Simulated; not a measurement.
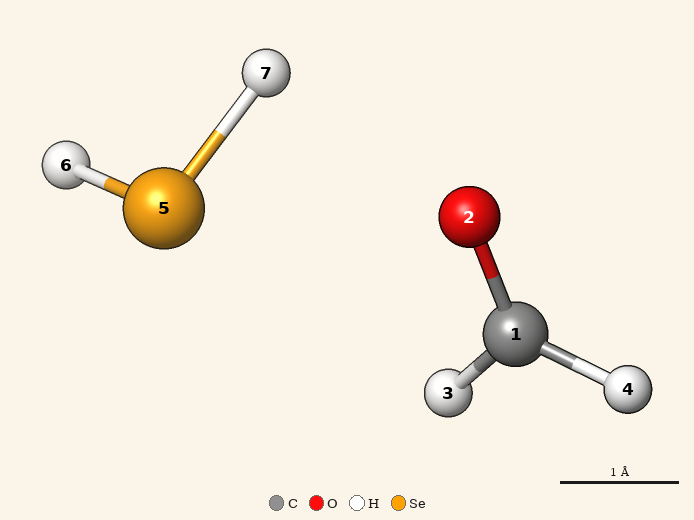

The picture comes from a calculation with the program.

Geometry: a pair of rigid molecules at a changed separation.

Estimate the angles O2–C1–H3, O2–C1–H4, H3–C1–H4, H6–Se5–H7.

| angle | degrees |
| --- | --- |
| O2–C1–H3 | 121.7 |
| O2–C1–H4 | 121.7 |
| H3–C1–H4 | 116.6 |
| H6–Se5–H7 | 91.8 |

Cost: the PBE-D4/def2-TZVPPD run behind this (7 atoms in its input) needed 1.4 s on 4 threads of Intel Xeon Platinum 8259CL. The host was shared, so the time is rough. The program was a development build.
